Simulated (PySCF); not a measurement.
# C$_{3}$H$_{9}$ClSn, SMILES `C[Sn](C)(C)Cl`: electronic structure

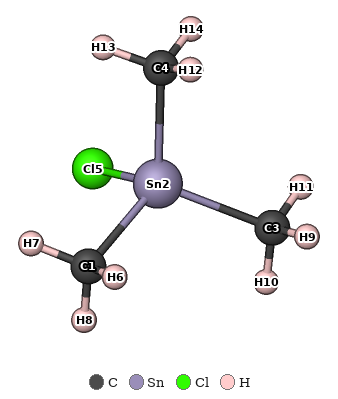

The molecule, with its atoms numbered as below. No frequency check shows the geometry to be a minimum.

Geometry (Å), atoms numbered from 1:

```
C1       0.8197    1.6507    1.3457
Sn2      0.2484   -0.0003    0.0009
C3       0.8122   -1.9921    0.7614
C4       0.8356    0.3362   -2.0970
Cl5     -2.0853    0.0036   -0.0086
H6       1.8988    1.7226    1.4117
H7       0.4201    2.5833    0.9651
H8       0.4009    1.4706    2.3362
H9       1.8910   -2.0854    0.8008
H10      0.4134   -2.1261    1.7576
H11      0.4091   -2.7572    0.1083
H12      1.9154    0.3519   -2.1850
H13      0.4396    1.2829   -2.4378
H14      0.4361   -0.4577   -2.7171
```

### 1. Bonding charge

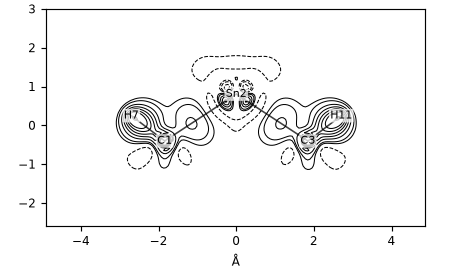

Deformation density (molecule less spherical, spin-averaged free atoms) in the plane of C1, Sn2, C3, H7 and H11; contours at ±0.05 to ±0.8 e/Å³; solid lines: gain, dashed lines: loss.

Level of theory: PBE0/def2-TZVP (PySCF), at a geometry from GFN2-xTB. Core potentials replace the inner electrons of Sn; spin–orbit coupling isn't included.

Describe the bonding that the map shows.

Answer. C1–H7 and C3–H11: +0.70 e/Å³ at the bond critical point (bond length 1.08 Å, Mayer order 1.0). C1–Sn2 and Sn2–C3: +0.16 e/Å³ at the bond critical point (bond length 2.21 Å, Mayer order 0.9). In all, 3.0 electrons gather in the regions of gain relative to the promolecule.

### 2. Electrostatic potential

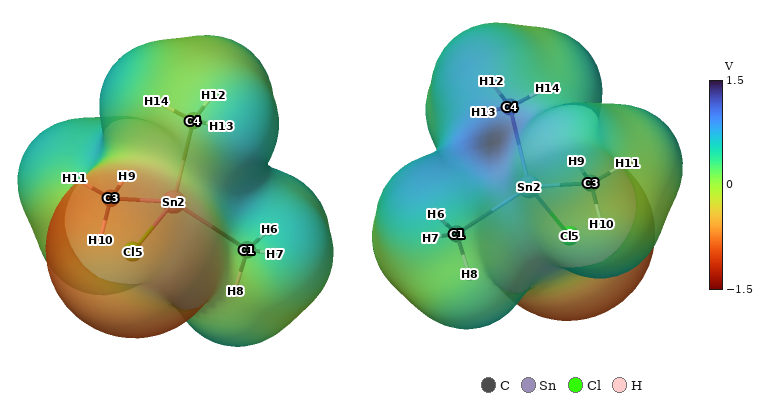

Electrostatic potential on the surface of electron density 0.001 a.u. (back view left, front view right).

Where are the extremes of the potential on the surface?

Answer. Highest: 1.46 V, near Sn2 (2.17 Å), H6 (2.21 Å), H9 (2.31 Å) and H12 (2.34 Å). Further maxima include 0.67 V, about equally far (2.0 Å) from H8 and H10, and at like points elsewhere; 0.66 V, near H14 (1.85 Å) and H11 (1.97 Å). Lowest: −0.88 V, 2.1 Å from Cl5, and at like points elsewhere. Further minima include −0.05 V, near H7 (1.81 Å), H8 (1.91 Å) and C1 (1.99 Å), and at like points elsewhere. The surface is sampled at points, so like sites can differ by a few per cent and only the strongest of them is named.

### 3. In an electric field

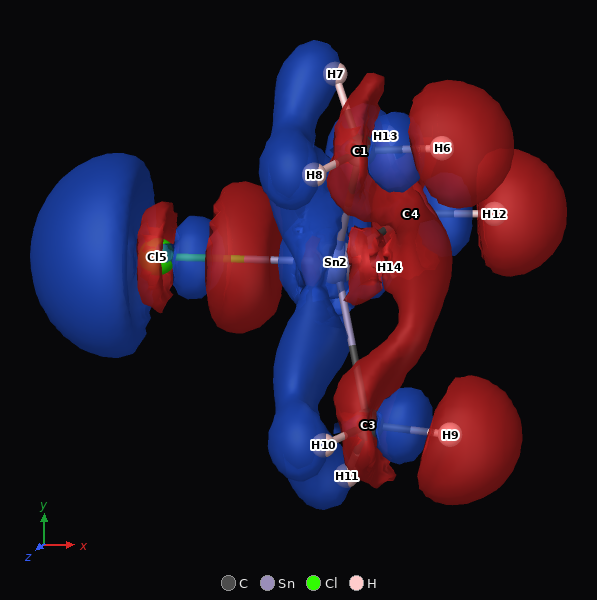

Change of the electron density in a uniform field of 0.21 V/Å, surfaces at ±0.0015 e/Å³ (red: gain, blue: loss).

Computed with PySCF, PBE0/def2-TZVP, geometry: GFN2-xTB. Core potentials replace the inner electrons of Sn; spin–orbit coupling isn't included. A basis without diffuse functions makes polarisabilities too small.

The field was applied in both directions; the picture shows the one opposite to the script's first.

Along which Cartesian direction does the field point?

Answer. Along −x: electrons gather on the +x side, against the field.

How large is the response?

Answer. The induced dipole is 0.90 D (along the field); α along this axis, from the fields in both directions, is 88 bohr³ (13.1 Å³).

The PySCF runs shown took 22 s and 62 s on 1 thread of Intel(R) Xeon(R) 6975P-C (Granite Rapids), on a shared host.
